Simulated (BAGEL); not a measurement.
**CH2BrF (bromofluoromethane): RI-MP2/cc-pVDZ (density fitting with qzvpp-jkfit)**

What is the energy change on altering one bond length of CH2BrF (bromofluoromethane) at RI-MP2/cc-pVDZ (density fitting with qzvpp-jkfit)? 

The results are computed with BAGEL 1.2.2.

29 further runs of the same task are left out: 4 that didn't finish, 25 set aside as unsound or not needed.

## 1. Starting point

CH2BrF: 5 atoms, total charge 0, spin state singlet. SMILES: `FCBr`. Geometry: relaxed at PBE0-D4/def2-TZVP.

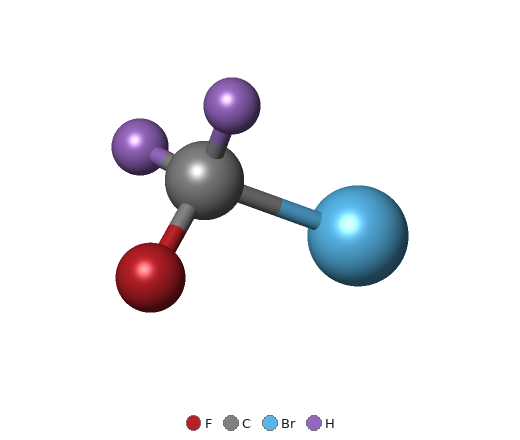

The structure, seen from a chosen angle (fluorine red, carbon grey, bromine blue, hydrogen purple).

## 2. A single-point energy at RI-MP2/cc-pVDZ (density fitting with qzvpp-jkfit)

Contents of job.json:

```json
{ "bagel": [

{
  "title": "molecule",
  "basis": "cc-pvdz.json",
  "df_basis": "qzvpp-jkfit",
  "angstrom": "true",
  "geometry": [
    { "atom": "F", "xyz": [    0.686900,    1.170700,    0.163000 ] },
    { "atom": "C", "xyz": [    0.150000,   -0.066700,    0.076600 ] },
    { "atom": "Br", "xyz": [   -1.544900,   -0.012500,   -0.855200 ] },
    { "atom": "H", "xyz": [    0.807700,   -0.713600,   -0.500400 ] },
    { "atom": "H", "xyz": [   -0.049700,   -0.451500,    1.074600 ] }
  ]
},
{ "title": "hf" },
{ "title": "mp2", "ncore": 11 }

]}
```

The basis set cc-pVDZ is read from a file made from the Basis Set Exchange's data (not shown).

Started as:

```console
$ BAGEL_NUM_THREADS=1 BAGEL job.json > job.out
```

Output:

```text
* using 1 threads per process

  ===============================================================
  ===============================================================

  *** Geometry ***

  { "atom" : "F", "xyz" : [      1.298053,      2.212302,      0.308025 ] },
  { "atom" : "C", "xyz" : [      0.283459,     -0.126045,      0.144753 ] },
  { "atom" : "Br", "xyz" : [     -2.919438,     -0.023622,     -1.616094 ] },
  { "atom" : "H", "xyz" : [      1.526332,     -1.348509,     -0.945619 ] },
  { "atom" : "H", "xyz" : [     -0.093919,     -0.853211,      2.030700 ] },

  Number of auxiliary basis functions:      454

  Since a DF basis is specified, we compute 2- and 3-index integrals:
    o Being stored without compression. Storage requirement is 0.015 GB

  Number of basis functions:       65
  Number of electrons      :       52

    * METHOD: MOLECULE                             0.25

  *** RHF ***

  === Nuclear Repulsion ===
   165.5999501159

      * DIIS with orbital gradients will be used.

  === RHF iteration (cc-pvdz.json) ===
      0      -2710.76023352          0.01223759           0.06
      1      -2710.82036768          0.00800503           0.06
      2      -2710.84627458          0.00112398           0.06
      3      -2710.84711979          0.00021364           0.07
      4      -2710.84714746          0.00007152           0.06
      5      -2710.84715204          0.00002764           0.06
      6      -2710.84715266          0.00000565           0.07
      7      -2710.84715269          0.00000206           0.06
      8      -2710.84715270          0.00000073           0.06
      9      -2710.84715270          0.00000030           0.06
     10      -2710.84715270          0.00000006           0.06
     11      -2710.84715270          0.00000002           0.06
     12      -2710.84715270          0.00000001           0.06
    * SCF iteration converged.

    * Permanent dipole moment:
           (   -0.339630,     0.681177,    -0.298254) a.u.

    * METHOD: HF                                   1.01

  *** RHF ***

  === Nuclear Repulsion ===
   165.5999501159

      * DIIS with orbital gradients will be used.

  === RHF iteration (cc-pvdz.json) ===
      0      -2710.84715270          0.00000000           0.06
    * SCF iteration converged.

    * Permanent dipole moment:
           (   -0.339630,     0.681177,    -0.298254) a.u.

  === DF-MP2 calculation ===

    * freezing 11 orbitals
    * 3-index integral transformation done
    * assembly done

      MP2 correlation energy:   -0.4560091717      0.04

      MP2 total energy:       -2711.3031618674

    * METHOD: MP2                                  0.18

  ===============================================================
```

It took 1.7 s on 1 thread of Intel Xeon Platinum 8259CL at 2.50GHz (Skylake/Cascade Lake), shared host.

## 3. The distorted shape at the same level

Contents of job.json:

```json
{ "bagel": [

{
  "title": "molecule",
  "basis": "cc-pvdz.json",
  "df_basis": "qzvpp-jkfit",
  "angstrom": "true",
  "geometry": [
    { "atom": "F", "xyz": [       0.358027,       1.494173,       0.451521 ] },
    { "atom": "C", "xyz": [      -0.178873,       0.256773,       0.365121 ] },
    { "atom": "Br", "xyz": [      -1.873773,       0.310973,      -0.566679 ] },
    { "atom": "H", "xyz": [       0.807700,      -0.713600,      -0.500400 ] },
    { "atom": "H", "xyz": [      -0.378573,      -0.128027,       1.363121 ] }
  ]
},

{
  "title": "hf"
},

{
  "title": "mp2",
  "ncore": 11
}

]}
```

The basis set cc-pVDZ is read from a file made from the Basis Set Exchange's data (not shown).

Started as:

```console
$ BAGEL_NUM_THREADS=1 BAGEL job.json > job.out
```

Output:

```text
* using 1 threads per process

  ===============================================================
  ===============================================================

  *** Geometry ***

  { "atom" : "F", "xyz" : [      0.676573,      2.823578,      0.853251 ] },
  { "atom" : "C", "xyz" : [     -0.338021,      0.485231,      0.689979 ] },
  { "atom" : "Br", "xyz" : [     -3.540918,      0.587654,     -1.070868 ] },
  { "atom" : "H", "xyz" : [      1.526332,     -1.348509,     -0.945619 ] },
  { "atom" : "H", "xyz" : [     -0.715399,     -0.241936,      2.575925 ] },

  Number of auxiliary basis functions:      454

  Since a DF basis is specified, we compute 2- and 3-index integrals:
    o Being stored without compression. Storage requirement is 0.015 GB

  Number of basis functions:       65
  Number of electrons      :       52

    * METHOD: MOLECULE                             0.36

  *** RHF ***

  === Nuclear Repulsion ===
   163.1174887309

      * DIIS with orbital gradients will be used.

  === RHF iteration (cc-pvdz.json) ===
      0      -2710.65978396          0.01323962           0.07
      1      -2710.72353964          0.00915271           0.06
      2      -2710.75768417          0.00123417           0.06
      3      -2710.75899058          0.00032059           0.06
      4      -2710.75906728          0.00012133           0.06
      5      -2710.75908342          0.00004138           0.07
      6      -2710.75908511          0.00001013           0.06
      7      -2710.75908521          0.00000336           0.09
      8      -2710.75908522          0.00000155           0.08
      9      -2710.75908522          0.00000065           0.06
     10      -2710.75908522          0.00000013           0.06
     11      -2710.75908522          0.00000005           0.06
     12      -2710.75908522          0.00000002           0.06
     13      -2710.75908522          0.00000001           0.06
    * SCF iteration converged.

    * Permanent dipole moment:
           (   -0.143264,     0.553499,    -0.333692) a.u.

    * METHOD: HF                                   1.15

  *** RHF ***

  === Nuclear Repulsion ===
   163.1174887309

      * DIIS with orbital gradients will be used.

  === RHF iteration (cc-pvdz.json) ===
      0      -2710.75908522          0.00000000           0.06
    * SCF iteration converged.

    * Permanent dipole moment:
           (   -0.143265,     0.553498,    -0.333692) a.u.

  === DF-MP2 calculation ===

    * freezing 11 orbitals
    * 3-index integral transformation done
    * assembly done

      MP2 correlation energy:   -0.4689572688      0.04

      MP2 total energy:       -2711.2280424920

    * METHOD: MP2                                  0.18

  ===============================================================
```

Run time: 2 s. Hardware: 1 thread of Intel Xeon Platinum 8259CL at 2.50GHz (Skylake/Cascade Lake), shared host.

## 4. Outcome

Level: RI-MP2/cc-pVDZ (density fitting with qzvpp-jkfit), 11 core orbitals frozen.

| quantity | value |
| --- | --- |
| first shape: total energy | -2711.30316 Eh |
| first shape: correlation energy (11 core orbitals frozen) | -456.0 mEh |
| distorted shape: total energy | -2711.22804 Eh |
| distorted shape: correlation energy (11 core orbitals frozen) | -469.0 mEh |
| energy change with the C2–H4 bond stretched from 1.088 to 1.632 Å | 2.044 eV |

In words: One bond (distorted shape) is far stretched, which a spin-restricted single reference describes badly; perturbation theory on it can break down and give far too much correlation. With the C2–H4 bond stretched from 1.088 to 1.632 Å the energy rises by 2.04 eV (197 kJ/mol). The first shape isn't relaxed at this level, so the change isn't measured from a minimum. A restricted reference can't describe the breaking bond well at this length.
